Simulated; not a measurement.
# Which metal contacts 1T-SnS2? The Schottky-Mott estimate

If a metal and one layer of 1T-SnS2 lined up by their vacuum levels alone, the barrier for electrons would be the work function less the affinity, and that for holes the ionisation energy less the work function. What does that give for common contact metals?

**Method.** Plane waves with PAW datasets (the program's set soft_2), PBE. Layers: cell and atoms relaxed with a dispersion term, band edges read against the vacuum level. Here the gap is 1.57 eV, the ionisation energy 6.77 eV and the affinity 5.20 eV. Metals: relaxed slabs of 7 layers at the tabulated experimental lattice constant, Fermi-Dirac smearing of 0.1 eV, Ni with spin. Labels allow 0.1 eV either way.

What came out:

| metal | work function (eV) | barrier for electrons (eV) | barrier for holes (eV) | by the rule |
| --- | --- | --- | --- | --- |
| Sc(0001) | 3.59 | −1.61 | 3.18 | no barrier for electrons |
| Al(111) | 4.03 | −1.17 | 2.74 | no barrier for electrons |
| Hf(0001) | 4.33 | −0.87 | 2.44 | no barrier for electrons |
| Ti(0001) | 4.37 | −0.83 | 2.40 | no barrier for electrons |
| Ag(111) | 4.49 | −0.71 | 2.28 | no barrier for electrons |
| Mo(110) | 4.56 | −0.64 | 2.21 | no barrier for electrons |
| Cu(111) | 4.82 | −0.38 | 1.95 | no barrier for electrons |
| W(110) | 4.84 | −0.36 | 1.93 | no barrier for electrons |
| Ru(0001) | 5.01 | −0.19 | 1.76 | no barrier for electrons |
| Ni(111) | 5.06 | −0.14 | 1.71 | no barrier for electrons |
| Pd(111) | 5.24 | 0.04 | 1.53 | at the conduction edge |
| Au(111) | 5.27 | 0.07 | 1.50 | at the conduction edge |
| Pt(111) | 5.71 | 0.51 | 1.06 | favours electrons |

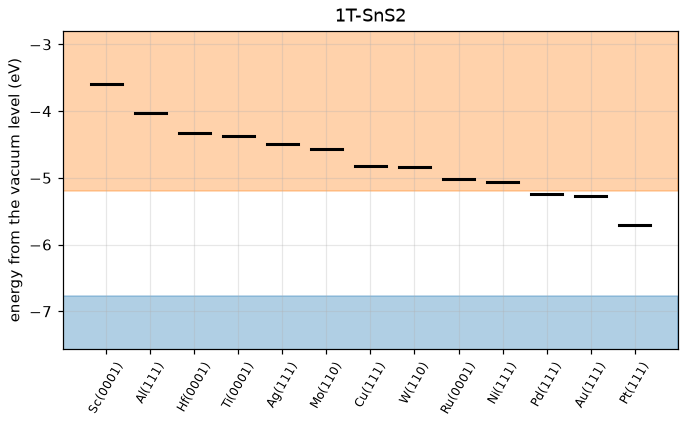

Fermi levels of the metals (black) against the layer's valence band (blue) and conduction band (orange).

What this shows: By the rule the Fermi level lies over the conduction edge for 10, inside the gap for 3 and under the valence edge for 0 of the 13 metals. The middle of the gap lies 5.98 eV under the vacuum level: metals with a smaller work function favour electrons, those with a larger one holes. Worked for Cu(111): 4.82 − 5.20 = −0.38 eV and 6.77 − 4.82 = 1.95 eV, which add up to the gap, 1.57 eV.

Caveats: This is the limit without any interaction. A real contact lowers the metal's work function by compressing its electron tail, moves charge and can pin the Fermi level, so barriers at bonded contacts depend far less on the metal; van der Waals contacts come nearer to the rule. The layer is built from a prototype, and its stability was not tested. PBE gaps usually lie under quasiparticle gaps, which makes the two barriers together too small, and a missing barrier can be an artefact of that. Spin-orbit coupling is left out. The table is a selection: not every member that was run is listed.

Wall times in the study that this comes from, which may hold more runs than are used here, on shared hosts:

| run | level | formula | atoms | k-mesh | cutoff | hardware | runs | wall time |
| --- | --- | --- | --- | --- | --- | --- | --- | --- |
| cell relaxation | PBE-D3(BJ) | SnS2 | 3 | 12×12×1 | 420 eV | 2 threads of AMD EPYC 9R45 (Zen 5) | 1 | 11 s |
| SCF, bands and DOS | PBE-D3(BJ) | SnS2 | 3 | 18×18×1 | 420 eV | 2 threads of AMD EPYC 9R45 (Zen 5) | 1 | 3.8 s |
| SCF and bands | PBE-D3(BJ) | SnS2 | 3 | 18×18×1 | 420 eV | 2 threads of AMD EPYC 9R45 (Zen 5) | 2 | 4.1 s each |
| SCF | PBE | Sc | 7 | 14×14×1 | 420 eV to 1350 eV | 2 threads of Intel Xeon 6975P-C (Granite Rapids) | 3 | 40 s to 3.2 min each |
| SCF | LDA | Sc | 7 | 14×14×1 | 420 eV to 1061.2 eV | 2 threads of Intel Xeon 6975P-C (Granite Rapids) | 2 | 42 s to 3.1 min each |
| SCF | PBEsol | Sc | 7 | 14×14×1 | 420 eV | 2 threads of Intel Xeon 6975P-C (Granite Rapids) | 1 | 42 s |
| SCF | RPBE | Sc | 7 | 14×14×1 | 420 eV | 2 threads of Intel Xeon 6975P-C (Granite Rapids) | 1 | 43 s |
| SCF | r2SCAN | Sc | 7 | 14×14×1 | 500 eV | 2 threads of Intel Xeon 6975P-C (Granite Rapids) | 1 | 67 s |
| relaxation of atoms | PBE | Sc | 7 | 14×14×1 | 420 eV | 2 threads of Intel Xeon 6975P-C (Granite Rapids) | 1 | 50 s |
| SCF | PBE | Al | 7 | 16×16×1 | 420 eV to 570 eV | 2 threads of Arm Neoverse V2 | 3 | 8.6 to 12 s each |
| SCF | LDA | Al | 7 | 16×16×1 | 420 eV to 598.7 eV | 2 threads of Arm Neoverse V2 | 2 | 8.1 to 12 s each |
| SCF | PBEsol | Al | 7 | 16×16×1 | 420 eV | 2 threads of Arm Neoverse V2 | 1 | 7.6 s |
| SCF | RPBE | Al | 7 | 16×16×1 | 420 eV | 2 threads of Arm Neoverse V2 | 1 | 7.6 s |
| SCF | r2SCAN | Al | 7 | 16×16×1 | 500 eV | 2 threads of Arm Neoverse V2 | 1 | 16 s |
| relaxation of atoms | PBE | Al | 7 | 16×16×1 | 420 eV | 2 threads of Arm Neoverse V2 | 1 | 13 s |
| SCF | PBE | Hf | 7 | 15×15×1 | 420 eV to 1230 eV | 4 threads of Intel Xeon 6975P-C (Granite Rapids) | 3 | 51 s to 2.9 min each |
| SCF | LDA | Hf | 7 | 15×15×1 | 420 eV to 789.1 eV | 4 threads of Intel Xeon 6975P-C (Granite Rapids) | 2 | 45 to 48 s each |
| SCF | PBEsol | Hf | 7 | 15×15×1 | 420 eV | 4 threads of Intel Xeon 6975P-C (Granite Rapids) | 1 | 49 s |
| SCF | RPBE | Hf | 7 | 15×15×1 | 420 eV | 4 threads of Intel Xeon 6975P-C (Granite Rapids) | 1 | 49 s |
| SCF | r2SCAN | Hf | 7 | 15×15×1 | 500 eV | 4 threads of Intel Xeon 6975P-C (Granite Rapids) | 1 | 85 s |
| relaxation of atoms | PBE | Hf | 7 | 15×15×1 | 420 eV | 4 threads of Intel Xeon 6975P-C (Granite Rapids) | 1 | 2.8 min |
| SCF | PBE, spin-orbit | Hf | 7 | 15×15×1 | 420 eV | 4 threads of Intel Xeon 6975P-C (Granite Rapids) | 1 | 5.3 min |
| SCF | PBE | Ti | 7 | 16×16×1 | 420 eV to 1230 eV | 2 threads of Arm Neoverse N1 | 3 | 63 s to 7.6 min each |
| SCF | LDA | Ti | 7 | 16×16×1 | 420 eV to 1142.9 eV | 2 threads of Arm Neoverse N1 | 2 | 63 s to 6.5 min each |
| SCF | PBEsol | Ti | 7 | 16×16×1 | 420 eV | 2 threads of Arm Neoverse N1 | 1 | 62 s |
| SCF | RPBE | Ti | 7 | 16×16×1 | 420 eV | 2 threads of Arm Neoverse N1 | 1 | 60 s |
| SCF | r2SCAN | Ti | 7 | 16×16×1 | 500 eV | 2 threads of Arm Neoverse N1 | 1 | 2.1 min |
| relaxation of atoms | PBE | Ti | 7 | 16×16×1 | 420 eV | 2 threads of Arm Neoverse N1 | 1 | 3.1 min |
| SCF | PBE | various | 7 | 16×16×1 to 18×18×1 | 420 eV to 1800 eV | 4 threads of Arm Neoverse N1 | 24 | 37 s to 23 min each |
| SCF | LDA | various | 7 | 16×16×1 to 18×18×1 | 420 eV to 1251.7 eV | 4 threads of Arm Neoverse N1 | 16 | 36 s to 5.9 min each |
| SCF | PBEsol | various | 7 | 16×16×1 to 18×18×1 | 420 eV | 4 threads of Arm Neoverse N1 | 8 | 37 s to 1.7 min each |
| SCF | RPBE | various | 7 | 16×16×1 to 18×18×1 | 420 eV | 4 threads of Arm Neoverse N1 | 8 | 36 s to 1.7 min each |
| SCF | r2SCAN | various | 7 | 16×16×1 to 18×18×1 | 500 eV | 4 threads of Arm Neoverse N1 | 8 | 73 s to 3.1 min each |
| relaxation of atoms | PBE | various | 7 | 16×16×1 to 18×18×1 | 420 eV | 4 threads of Arm Neoverse N1 | 8 | 82 s to 4.4 min each |
| SCF | PBE, spin-orbit | various | 7 | 16×16×1 to 17×17×1 | 420 eV | 4 threads of Arm Neoverse N1 | 7 | 4.8 to 13 min each |
| SCF | PBE, spin-polarised | Ni | 7 | 19×19×1 | 420 eV to 1400 eV | 4 threads of Arm Neoverse N1 | 2 | 2.9 to 15 min each |
| SCF | LDA, spin-polarised | Ni | 7 | 19×19×1 | 420 eV to 1333.4 eV | 4 threads of Arm Neoverse N1 | 2 | 3.7 to 14 min each |
| SCF | PBEsol, spin-polarised | Ni | 7 | 19×19×1 | 420 eV | 4 threads of Arm Neoverse N1 | 1 | 2.9 min |
| SCF | RPBE, spin-polarised | Ni | 7 | 19×19×1 | 420 eV | 4 threads of Arm Neoverse N1 | 1 | 2.8 min |
| SCF | r2SCAN, spin-polarised | Ni | 7 | 19×19×1 | 500 eV | 4 threads of Arm Neoverse N1 | 1 | 34 min |
| relaxation of atoms | PBE, spin-polarised | Ni | 7 | 19×19×1 | 420 eV | 4 threads of Arm Neoverse N1 | 1 | 4.9 min |
